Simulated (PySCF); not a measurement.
**C3H4P− (SMILES CC#C[PH-]) at 3 levels**

Aim: a comparison of 3 runs (PBE0/x2c-SVPall, PBE0/x2c-TZVPall, PBE0/x2c-TZVPPall) of C3H4P−. The job is set up through a Python script.

The results are computed with PySCF 2.14.0.

## 1. The molecule

The species is C3H4P− (8 atoms), meant as a singlet with charge -1. As SMILES, `CC#C[PH-]`. The shape is that of a GFN2-xTB optimisation.

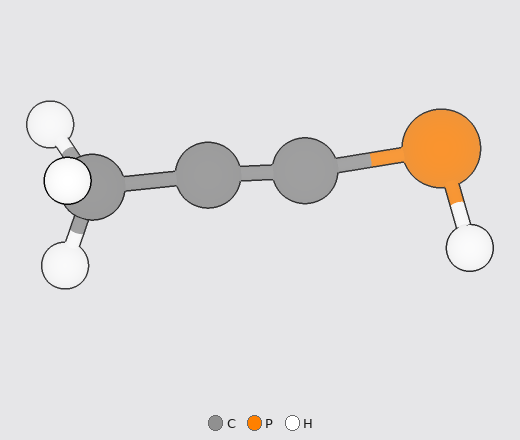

Viewed from a chosen angle; carbon grey, phosphorus orange, hydrogen white.

## 2. The charge distribution at PBE0/x2c-SVPall (sfX2C) (run 1)

Contents of calc.py:

```python
import numpy
from pyscf import gto, scf, dft, lo

system = gto.M(
    atom='''
C    0.011510   1.414920  -0.491020
C    0.152360   0.066170   0.038880
C    0.207080  -1.071920   0.450140
P    0.487340  -2.655450   1.094550
H    0.995820   1.883510  -0.597800
H   -0.595380   2.046190   0.170360
H   -0.466590   1.401920  -1.478290
H   -0.792150  -3.085340   0.813190
''',
    verbose=3,
    spin=0,
    max_memory=1860,
    charge=-1,
    basis='x2c-svpall',
)

mf = dft.RKS(system, xc='pbe0')
mf = mf.x2c()
mf.conv_tol = 1e-10
mf.grids.level = 4
mf.kernel()
if not mf.converged:
    mf = mf.newton().run(mf.mo_coeff, mf.mo_occ)

e_final = mf.e_tot
print(f'total energy: {e_final:.8f} hartree')
dip = mf.dip_moment()
pop, q = mf.mulliken_pop()
quad = mf.quad_moment()
occ = mf.mo_coeff[:, mf.mo_occ > 0]
iaos = lo.vec_lowdin(lo.iao.iao(system, occ), mf.get_ovlp())
c = iaos.T @ mf.get_ovlp() @ occ
pop_iao, q_iao = scf.hf.mulliken_pop(lo.iao.reference_mol(system), (c * mf.mo_occ[mf.mo_occ > 0]) @ c.T, numpy.eye(c.shape[0]), verbose=0)
print('IAO charges', numpy.round(q_iao, 4))
```

Started as:

```console
$ OMP_NUM_THREADS=1 python calc.py
```

Log:

```text
converged SCF energy = -458.401415027089
total energy: -458.40141503 hartree
Dipole moment(X, Y, Z, Debye): -1.99525,  8.98850, -3.87856
[... 92 lines left out ...]
IAO charges [-0.3992 -0.2344 -0.2502 -0.4091  0.1275  0.1153  0.1211 -0.0709]
```

Wall time 23 s (1 thread of Arm Neoverse V1, shared host); peak memory 0.4 GiB.

Atomic charges (e):

```
atom  Mulliken     IAO
  C1    +0.029  -0.399
  C2    -0.286  -0.234
  C3    -0.236  -0.250
  P4    -0.426  -0.409
  H5    +0.012  +0.128
  H6    +0.006  +0.115
  H7    +0.010  +0.121
  H8    -0.110  -0.071
```

## 3. Energy and one-electron properties at PBE0/x2c-TZVPall (sfX2C) (run 2)

Contents of input.py:

```python
import numpy
from pyscf import gto, scf, dft, lo

mol = gto.M(
    atom=[
    ('C', (0.011510, 1.414920, -0.491020)),
    ('C', (0.152360, 0.066170, 0.038880)),
    ('C', (0.207080, -1.071920, 0.450140)),
    ('P', (0.487340, -2.655450, 1.094550)),
    ('H', (0.995820, 1.883510, -0.597800)),
    ('H', (-0.595380, 2.046190, 0.170360)),
    ('H', (-0.466590, 1.401920, -1.478290)),
    ('H', (-0.792150, -3.085340, 0.813190)),
],
    max_memory=1860,
    charge=-1,
    verbose=3,
    basis='x2c-tzvpall',
    spin=0,
)

mf = dft.RKS(mol, xc='pbe0')
mf = mf.sfx2c1e()
mf.conv_tol = 1e-10
mf.grids.level = 4
mf.kernel()
if not mf.converged:
    mf = mf.newton().run(mf.mo_coeff, mf.mo_occ)

energy = mf.e_tot
print(f'total energy: {energy:.8f} hartree')
dip = mf.dip_moment()
pop, q = mf.mulliken_pop()
quad = mf.quad_moment()
occ = mf.mo_coeff[:, mf.mo_occ > 0]
iaos = lo.vec_lowdin(lo.iao.iao(mol, occ), mf.get_ovlp())
c = iaos.T @ mf.get_ovlp() @ occ
pop_iao, q_iao = scf.hf.mulliken_pop(lo.iao.reference_mol(mol), (c * mf.mo_occ[mf.mo_occ > 0]) @ c.T, numpy.eye(c.shape[0]), verbose=0)
print('IAO charges', numpy.round(q_iao, 4))
```

Started as:

```console
$ OMP_NUM_THREADS=1 python input.py
```

Log:

```text
converged SCF energy = -458.665976966341
total energy: -458.66597697 hartree
Dipole moment(X, Y, Z, Debye): -2.03651,  9.35601, -4.01455
[... 166 lines left out ...]
IAO charges [-0.4204 -0.2339 -0.264  -0.4188  0.1384  0.1268  0.1324 -0.0605]
```

Wall time 59 s (1 thread of Arm Neoverse V1, shared host); peak memory 1.1 GiB.

Atomic charges (e):

```
atom  Mulliken     IAO
  C1    -0.480  -0.420
  C2    -0.222  -0.234
  C3    +0.006  -0.264
  P4    -0.618  -0.419
  H5    +0.116  +0.138
  H6    +0.107  +0.127
  H7    +0.109  +0.132
  H8    -0.017  -0.060
```

## 4. Energy and one-electron properties at PBE0/x2c-TZVPPall (sfX2C) (run 3)

Contents of job.py:

```python
import numpy
from pyscf import gto, scf, dft, lo

molecule = gto.M(
    atom='''
C        0.011510       1.414920      -0.491020
C        0.152360       0.066170       0.038880
C        0.207080      -1.071920       0.450140
P        0.487340      -2.655450       1.094550
H        0.995820       1.883510      -0.597800
H       -0.595380       2.046190       0.170360
H       -0.466590       1.401920      -1.478290
H       -0.792150      -3.085340       0.813190
''',
    basis='x2c-tzvppall',
    charge=-1,
    spin=0,
    max_memory=1860,
    verbose=4,
)

mf = dft.RKS(molecule)
mf.xc = 'pbe0'
mf = mf.x2c()
mf.conv_tol = 1e-10
mf.grids.level = 4
mf.kernel()
if not mf.converged:
    mf = mf.newton().run(mf.mo_coeff, mf.mo_occ)

e_final = mf.e_tot
print('E(%s) = %.9f' % ('PBE0', e_final))
mf.analyze()
quad = mf.quad_moment()
occ = mf.mo_coeff[:, mf.mo_occ > 0]
iaos = lo.vec_lowdin(lo.iao.iao(molecule, occ), mf.get_ovlp())
c = iaos.T @ mf.get_ovlp() @ occ
pop_iao, q_iao = scf.hf.mulliken_pop(lo.iao.reference_mol(molecule), (c * mf.mo_occ[mf.mo_occ > 0]) @ c.T, numpy.eye(c.shape[0]), verbose=0)
print('IAO charges', numpy.round(q_iao, 4))
```

Started as:

```console
$ OMP_NUM_THREADS=1 python job.py
```

Log:

```text
PySCF version 2.14.0

[... 113 lines left out ...]
MO #22  energy= 0.231255027710894  occ= 0
[... 33 lines left out ...]
MO #56  energy= 0.975090627417149  occ= 0
[... 33 lines left out ...]
MO #90  energy= 1.82248967756678   occ= 0
[... 33 lines left out ...]
MO #124 energy= 3.192108790482     occ= 0
[... 33 lines left out ...]
MO #158 energy= 4.38903355679566   occ= 0
[... 235 lines left out ...]
Dipole moment(X, Y, Z, Debye): -2.02143,  9.34397, -4.00522
[... 2 lines left out ...]
IAO charges [-0.4215 -0.234  -0.264  -0.4195  0.1387  0.1272  0.1328 -0.0596]
```

It took 68 s on 1 thread of Arm Neoverse V1, shared host; peak memory 1.8 GiB.

Atomic charges (e):

```
atom  Mulliken     IAO
  C1    -0.364  -0.421
  C2    -0.237  -0.234
  C3    -0.011  -0.264
  P4    -0.593  -0.419
  H5    +0.087  +0.139
  H6    +0.081  +0.127
  H7    +0.081  +0.133
  H8    -0.044  -0.060
```

## 5. The series

```
run                      level  energy (Eh)  HOMO energy (eV)  LUMO energy (eV)  HOMO–LUMO gap (eV)  wall time
  1    PBE0/x2c-SVPall (sfX2C)  -458.401415              1.29              5.81                4.52       23 s
  2   PBE0/x2c-TZVPall (sfX2C)  -458.665977              0.90              4.87                3.97       59 s
  3  PBE0/x2c-TZVPPall (sfX2C)  -458.667399              0.89              4.90                4.00       68 s
```

## 6. Summary of results

| quantity | value |
| --- | --- |
| run 3: total energy | -458.66740 Eh |
| run 3: HOMO energy | 0.89 eV |
| run 3: LUMO energy | 4.90 eV |
| run 3: HOMO–LUMO gap (to an unbound level, set by the basis) | 4.00 eV |

The HOMO–LUMO gap runs from 3.97 eV (PBE0/x2c-TZVPall) to 4.52 eV (PBE0/x2c-SVPall). The empty levels of an anion lie above zero and hang on the basis. In runs 1, 2, 3 the HOMO lies above zero, so the outermost electron may be held by the basis alone. All runs together took 2.5 min, the longest 68 s.
